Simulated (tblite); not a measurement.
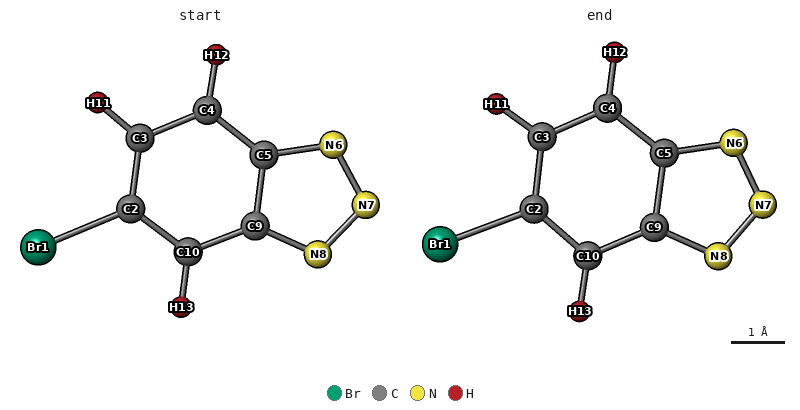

The structure of C₆H₃BrN₃ (charge −1) before (left) and after (right) a relaxation, at one scale.

A ball-and-stick model, seen at a tilt.

Method: GFN2-xTB geometry optimisation, gas phase (tblite). 

### Summarise the run.

The atom that moves furthest after the best rigid fit is H13 (0.088 Å). Largest moves by element: H 0.088 Å, C 0.077 Å, Br 0.069 Å, N 0.058 Å. Some distances before and after: C5–C9 1.375 → 1.440 Å, C2–C3 1.372 → 1.400 Å, C3–C4 1.401 → 1.375 Å, N8–C9 1.324 → 1.350 Å. Bond angles that change, for instance: N6–N7–N8 107.5° → 114.0°, C2–C10–C9 122.3° → 115.9°, C3–C2–C10 119.0° → 124.5°. Over 18 geometry steps the energy falls by 37.4 kJ/mol.
